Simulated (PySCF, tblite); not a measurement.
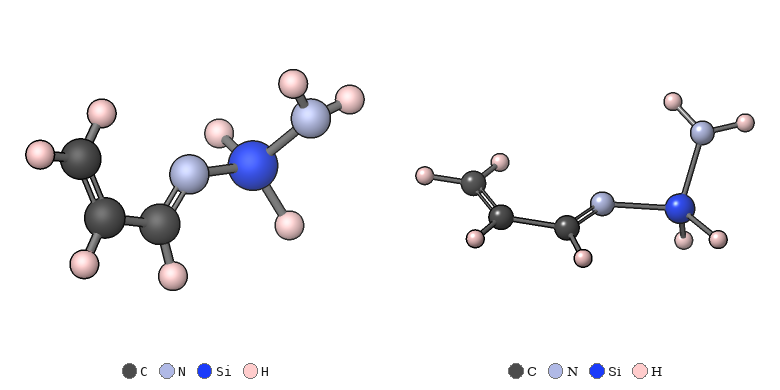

The same structure drawn twice, from different directions.

The computed structure is the end point of a GFN2-xTB optimisation. A GFN2-xTB frequency run at this geometry shows a minimum.

Description:

The molecule is C3H8N2Si. As SMILES it reads `C=C/C=N/[SiH2]N`. It has no ring. Among its groups: alkene, imine, Si–H bond, Si–N bond. This geometry has C1 symmetry. Coordination, clear cases only: 3 C trigonal planar; 1 N bent; 1 Si tetrahedral.

The parts below concern this one geometry. Atoms keep their numbers from picture to picture.

Geometry

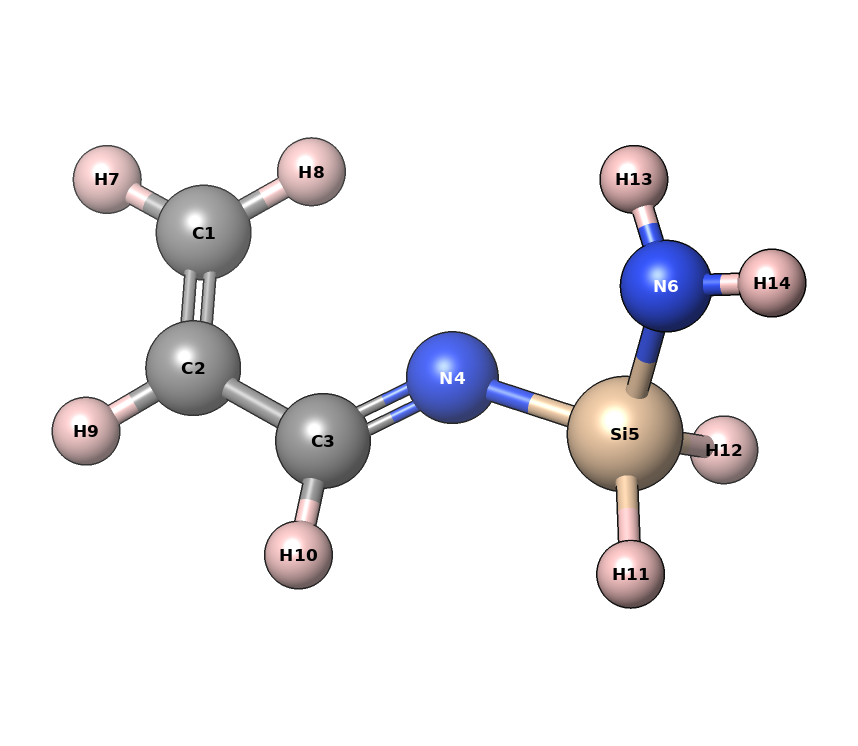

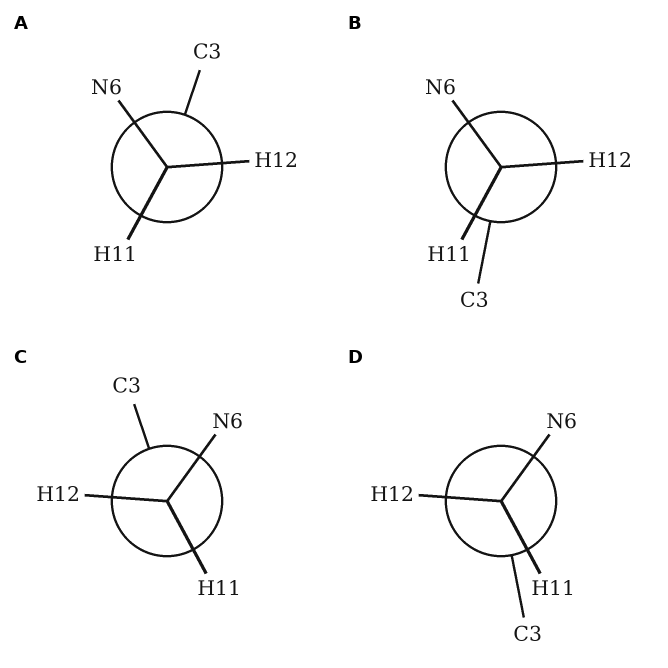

Depth is shown by fading: the farther an atom, the more it takes the colour of the background. Bonds that would overlap in a projection are set slightly apart. A GFN2-xTB frequency run at this geometry shows a minimum.

Which Newman projection shows the view along Si5–N4, with Si5 in front?

Answer. B. The torsion angle N6–Si5–N4–C3 is −125°, anticlinal.

NMR shielding

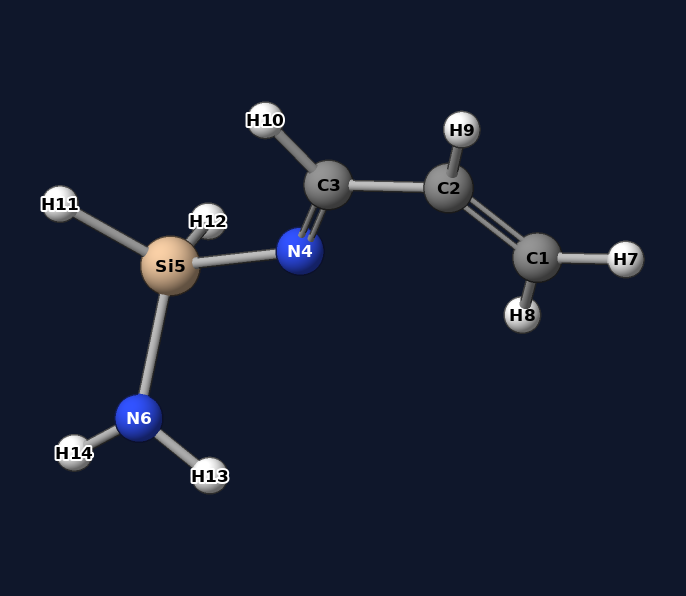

The questions are on isotropic NMR shieldings of the C atoms. A GFN2-xTB frequency run at this geometry shows a minimum. Properties computed with GIAO PBE0/pcSseg-1 NMR shielding, non-relativistic, gas phase (PySCF 2.14.0).

List the isotropic NMR shieldings of the C atoms.

```tsv
atom	σ (ppm)
C1	54.2
C2	46.2
C3	16.6
```

Charges

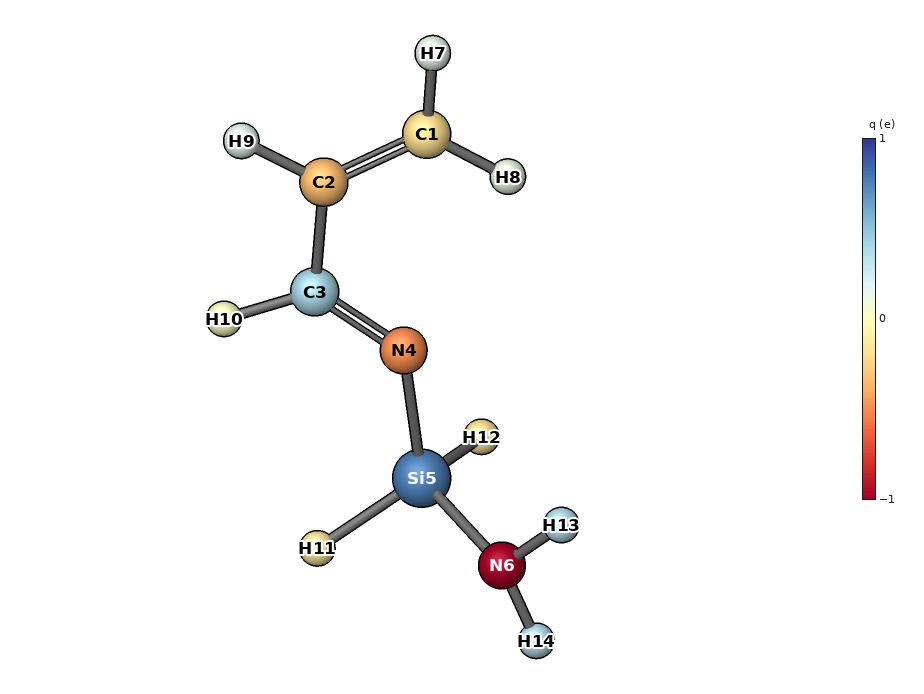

Atoms are coloured by their ESP-fitted charges. A GFN2-xTB frequency run at this geometry shows a minimum. Properties computed with PBE0/pcSseg-1, gas phase (PySCF 2.14.0).

Give the ESP-fitted charges atom by atom.

| atom | value (e) |
| --- | --- |
| C1 | −0.20 |
| C2 | −0.33 |
| C3 | 0.40 |
| N4 | −0.50 |
| Si5 | 0.75 |
| N6 | −0.98 |
| H7 | 0.15 |
| H8 | 0.13 |
| H9 | 0.16 |
| H10 | 0.00 |
| H11 | −0.14 |
| H12 | −0.18 |
| H13 | 0.36 |
| H14 | 0.37 |

Electronic properties

A GFN2-xTB frequency run at this geometry shows a minimum. Method: PBE0/pcSseg-1, gas phase (PySCF 2.14.0).

What is the dipole moment?

Answer. 0.66 D.

Estimate the HOMO–LUMO gap.

Answer. 5.30 eV.

Give the HOMO energy (Kohn–Sham orbital) at this level.

Answer. −6.97 eV.

The geometry is semi-empirical. Around Si such bond lengths and angles can be off by a tenth of an ångström or more and by several degrees, and values that hang on the shape move with them.

Wall-clock with 14 atoms in the input: PBE0/pcSseg-1 NMR shielding in PySCF, 40 s, on one thread of Arm Neoverse N1. The hosts were shared, so the times are rough.
